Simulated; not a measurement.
MoSe

Input

```
crystal:
  lattice:
    - [0.0, 3.0378342939, 3.0378342939]
    - [3.0378342939, 0.0, 3.0378342939]
    - [3.0378342939, 3.0378342939, 0.0]
  atoms:
    - { symbol: Mo, position: [0.0, 0.0, 0.0], spin: 2.0 }
    - { symbol: Se, position: [0.25, 0.25, 0.25] }
basis:
  ecutwfc: 420
kpoints:
  mp_grid: { grid: [12, 12, 12] }
hamiltonian:
  xc: pbe
  hubbard: { sites: [{ species: Mo, l: d, u_eff: 4.38 }] }
scf:
  occupations: { method: gaussian, width: 0.1 }
output:
  forces: true
  stress: true
  eigenvalues: true
  populations: true
  write_density: true
  write_potential: true
  elf: true
  volumetric_format: npy
magnetization:
  spin_polarized: true
```

Run with:

```sh
dft run input.yaml --threads 1 --pin off --max-ram 2560MiB --backend cpu --events-out ev --progress --plain --runs-dir out
```

Below, planes, directions and counts refer to the conventional cell (a = 6.08 Å, b = 6.08 Å, c = 6.08 Å, α = 90.00°, β = 90.00°, γ = 90.00°).

Space group F-43m; started from the zinc blende prototype, which need not be the ambient phase; computed pressure about 5 GPa in this cell; Hubbard U of 4.38 eV on Mo d only; spin-polarised.

All numbers below come from DFT PBE+U, scalar-relativistic, plane waves, PAW.

The density is the valence pseudo-density of a PAW calculation; it isn't the true density close to the nuclei.

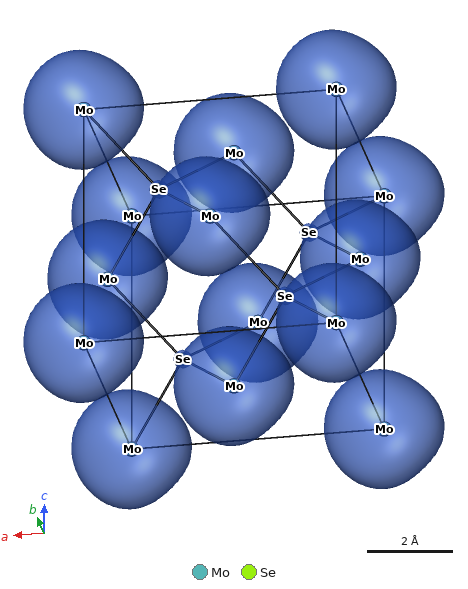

Figure 1. Isosurfaces of the magnetisation density (up minus down) at +0.08 (blue) and −0.08 e/Å³ (red), seen at an oblique angle. Sticks mark near contacts.

**Where is the spin, and how is it ordered?**

The largest spin moments sit on Mo: +3.1 μB (×4) in one cell of 8 atoms, with smaller moments on Se (up to −0.24 μB): parallel main moments, as the calculation's own cell holds one site of this kind. The cell of the calculation (2 atoms) carries 4.0 μB of net spin moment. Only one sign reaches the isovalue.

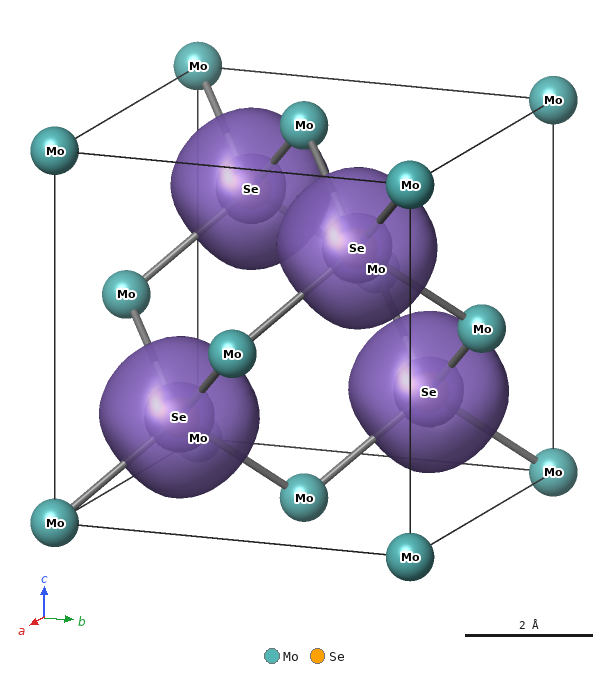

Figure 2. Isosurface of the electron localisation function at 0.65 (purple), seen slightly off an axis. Core shells and regions of very low density are left out. Sticks mark near contacts.

**Where are the electrons localised?**

At this value the surface marks out four regions wrapped around Se (the valence shell of each), counted in one cell of 8 atoms. Any copies at cell faces, edges or corners count once.


Mo–Se (2.63 Å): the ELF is about 0.40 at the midpoint.

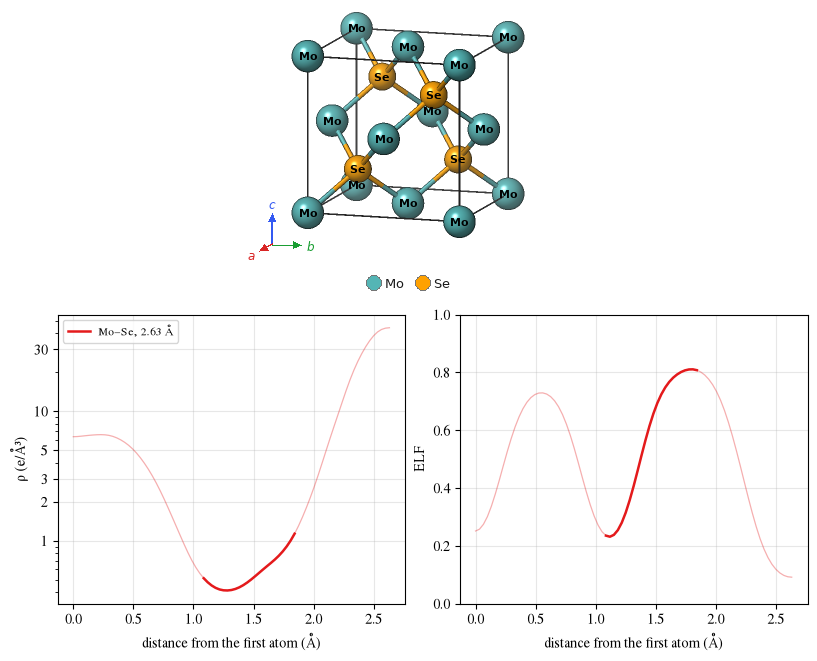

Figure 3. Valence pseudo-density and ELF along straight lines between neighbouring atoms. Thin, pale parts lie inside the atomic spheres. The structure is drawn too.

**What can be read from the curves?**

Mo–Se (2.63 Å): ρ is about 0.42 e/Å³ halfway; the ELF is about 0.40 at the midpoint.

**Does the calculation make it a metal, or give it a gap?**

It has no gap at the Fermi level in this calculation; for some compounds with open d or f shells that is a failure of the functional, or of the magnetic order tried, and not a property.

A run of the PBE+U single point behind this (2 atoms in its input) needed 13 s of wall time on one thread of Intel Xeon 6975P-C (Granite Rapids), with a peak memory of 0.54 GiB. The host was shared, so the time is rough. The program was a development build.
